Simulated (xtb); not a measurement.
# C2H7FNSi− (SMILES CN(C)[SiH-]F): GFN1-xTB

Aim: the vertical ionisation energy of C2H7FNSi− at GFN1-xTB, from 2 runs. 

Program for the calculation: xtb 6.7.1.

3 further runs of the same task are left out: 3 set aside as unsound or not needed.

## (1) The molecule

C2H7FNSi− has 12 atoms, charge -1, and is taken as a singlet. As SMILES, `CN(C)[SiH-]F`. The coordinates come from a GFN2-xTB relaxation. This is one conformer, not always the lowest.

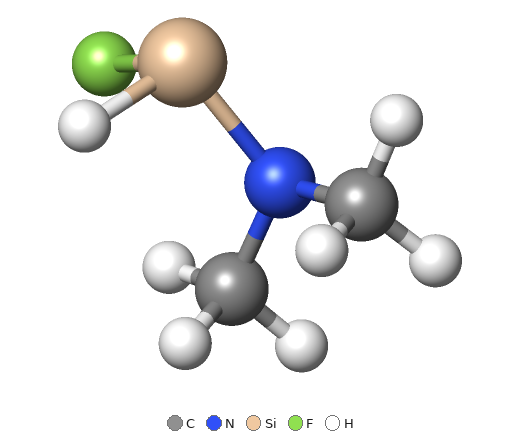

The structure, seen from a chosen angle (carbon grey, nitrogen blue, silicon light orange, fluorine green, hydrogen white).

## (2) Energy and forces at GFN1-xTB

File geom.xyz:

```xyz
12

C     -0.97663000    -0.50954000     0.49269000
N      0.05279000    -0.19920000    -0.43812000
C      1.32611000    -0.59389000     0.03100000
Si     0.06275000     1.41846000    -1.20142000
F     -1.59003000     1.48419000    -1.64230000
H     -0.83175000    -0.02971000     1.48716000
H     -1.03682000    -1.60053000     0.67493000
H     -1.93228000    -0.17806000     0.09024000
H      1.62821000    -0.08392000     0.97555000
H      2.07099000    -0.34813000    -0.72698000
H      1.36284000    -1.68000000     0.23574000
H     -0.13616000     2.32031000     0.02150000
```

Command:

```
xtb --gfn 1 --grad -c -1 -- geom.xyz > run.log 2> xtb.err
```

The program printed:

```text
* xtb version 6.7.1
[...]
          :  # basis functions                  40          :
[...]
          :  # electrons                        32          :
[...]
          :  Hamiltonian                  GFN1-xTB          :
[...]
          :  net charge                         -1          :
          :  unpaired electrons                  0          :
[...]
   *** convergence criteria satisfied after 9 iterations ***
[...]
         ::                     SUMMARY                     ::
         :::::::::::::::::::::::::::::::::::::::::::::::::::::
         :: total energy             -18.427387744981 Eh    ::
         :: gradient norm              0.061488975310 Eh/a0 ::
         :: HOMO-LUMO gap              4.045140315455 eV    ::
         ::.................................................::
         :: SCC energy               -18.559171094229 Eh    ::
         :: -> electrostatic           0.142357107729 Eh    ::
         :: repulsion energy           0.135926631488 Eh    ::
         :: dispersion energy         -0.004143282240 Eh    ::
         :: halogen bond corr.         0.000000000000 Eh    ::
         :: add. restraining           0.000000000000 Eh    ::
         :: total charge              -1.000000000000 e     ::
         :::::::::::::::::::::::::::::::::::::::::::::::::::::
[...]
        16        2.0000           -0.1398560              -3.8057 (HOMO)
        17                          0.0088002               0.2395 (LUMO)
[...]
     #   Z sym  total        # sym  WBO       # sym  WBO       # sym  WBO
 ---------------------------------------------------------------------------
     1   6 C    3.991 --     2 N    0.999     8 H    0.984     7 H    0.982
                             6 H    0.977
     2   7 N    3.149 --     4 Si   1.055     3 C    1.006     1 C    0.999
     3   6 C    3.994 --     2 N    1.006    11 H    0.980    10 H    0.978
                             9 H    0.977
     4  14 Si   3.298 --     5 F    1.115     2 N    1.055    12 H    0.998
     5   9 F    1.156 --     4 Si   1.115
     6   1 H    1.010 --     1 C    0.977
     7   1 H    1.020 --     1 C    0.982
     8   1 H    1.022 --     1 C    0.984
     9   1 H    1.011 --     3 C    0.977
    10   1 H    1.052 --     3 C    0.978
    11   1 H    1.021 --     3 C    0.980
[...]
          | TOTAL ENERGY              -18.427387744981 Eh   |
          | GRADIENT NORM               0.061488975310 Eh/α |
          | HOMO-LUMO GAP               4.045140315455 eV   |
           -------------------------------------------------
[...]
```

Standard error:

```text
normal termination of xtb
```

It took 0.034 s on 1 thread of Intel Xeon Platinum 8488C (Sapphire Rapids), shared host.

## (3) Doublet neutral C2H7FNSi, same level

File struc.tmol:

```
$coord
     -1.845563225093     -0.962891049542      0.931049164342  c
      0.099758642119     -0.376433444025     -0.827926809721  n
      2.505984711127     -1.122289448154      0.058581509863  c
      0.118580314320      2.680500918737     -2.270354760648  si
     -3.004721229939      2.804712616908     -3.103497214473  f
     -1.571779704157     -0.056143763163      2.810325103498  h
     -1.959305840534     -3.024563354247      1.275432853294  h
     -3.651479996092     -0.336484633751      0.170528885486  h
      3.076870973377     -0.158585816379      1.843522320879  h
      3.913603906839     -0.657870355766     -1.373793098080  h
      2.575394351685     -3.174739889371      0.445484036619  h
     -0.257305109129      4.384750424230      0.040629111679  h
$end
```

Command:

```
xtb --grad --gfn 1 --uhf 1 -- struc.tmol > run.log
```

The program printed:

```text
* xtb version 6.7.1
[...]
          :  # basis functions                  40          :
[...]
          :  # electrons                        31          :
[...]
          :  Hamiltonian                  GFN1-xTB          :
[...]
          :  net charge                          0          :
          :  unpaired electrons                  1          :
[...]
   *** convergence criteria satisfied after 10 iterations ***
[...]
         ::                     SUMMARY                     ::
         :::::::::::::::::::::::::::::::::::::::::::::::::::::
         :: total energy             -18.189396565645 Eh    ::
         :: gradient norm              0.099098184429 Eh/a0 ::
         :: HOMO-LUMO gap              4.390160380279 eV    ::
         ::.................................................::
         :: SCC energy               -18.321179914889 Eh    ::
         :: -> electrostatic           0.033496774809 Eh    ::
         :: repulsion energy           0.135926631484 Eh    ::
         :: dispersion energy         -0.004143282240 Eh    ::
         :: halogen bond corr.         0.000000000000 Eh    ::
         :: add. restraining           0.000000000000 Eh    ::
         :: total charge              -0.000000000000 e     ::
         :::::::::::::::::::::::::::::::::::::::::::::::::::::
[...]
        16        1.0000           -0.3494772              -9.5098 (HOMO)
        17                         -0.1881418              -5.1196 (LUMO)
[...]
     #   Z sym  total        # sym  WBO       # sym  WBO       # sym  WBO
 ---------------------------------------------------------------------------
     1   6 c    3.976 --     7 h    0.981     8 h    0.979     6 h    0.979
                             2 n    0.961
     2   7 n    3.227 --     4 si   1.191     3 c    0.978     1 c    0.961
     3   6 c    3.983 --    11 h    0.980     2 n    0.978     9 h    0.978
                            10 h    0.974
     4  14 si   3.479 --     2 n    1.191     5 f    1.188    12 h    0.944
     5   9 f    1.241 --     4 si   1.188
     6   1 h    1.005 --     1 c    0.979
     7   1 h    1.013 --     1 c    0.981
     8   1 h    1.012 --     1 c    0.979
     9   1 h    1.006 --     3 c    0.978
    10   1 h    1.022 --     3 c    0.974
    11   1 h    1.013 --     3 c    0.980
[...]
          | TOTAL ENERGY              -18.189396565645 Eh   |
          | GRADIENT NORM               0.099098184429 Eh/α |
          | HOMO-LUMO GAP               4.390160380279 eV   |
           -------------------------------------------------
[...]
```

Standard error:

```text
normal termination of xtb
```

Run time: 0.038 s. Hardware: 1 thread of Intel Xeon Platinum 8488C (Sapphire Rapids), shared host.

## (4) Summary of results

Level: GFN1-xTB.

```
                                             quantity          value
                      singlet C2H7FNSi−: total energy   -18.42739 Eh
                       singlet C2H7FNSi−: HOMO energy       -3.81 eV
                       singlet C2H7FNSi−: LUMO energy        0.24 eV
                     singlet C2H7FNSi−: HOMO–LUMO gap        4.05 eV
                 singlet C2H7FNSi−: dispersion energy  -10.88 kJ/mol
          singlet C2H7FNSi−: largest force on an atom     1.760 eV/Å
               doublet neutral C2H7FNSi: total energy   -18.18940 Eh
              doublet neutral C2H7FNSi: dipole moment         3.07 D
doublet neutral C2H7FNSi: HOMO energy (partly filled)       -9.51 eV
                doublet neutral C2H7FNSi: LUMO energy       -5.12 eV
          doublet neutral C2H7FNSi: dispersion energy  -10.88 kJ/mol
   doublet neutral C2H7FNSi: largest force on an atom     2.736 eV/Å
  vertical detachment energy (to the doublet neutral)       6.476 eV
```

In words: Removing an electron at fixed nuclei costs 6.48 eV (149 kcal/mol). The largest force (singlet C2H7FNSi−) is 1.76 eV/Å: the shape isn't a stationary point for this species at this level. No empirical shift is applied, and without it xTB methods put this difference several eV too high. Mulliken charges (singlet C2H7FNSi−) run from -0.35 on N2 to +0.08 on C3. Mulliken charges (doublet neutral C2H7FNSi) run from -0.35 on N2 to +0.42 on Si4.
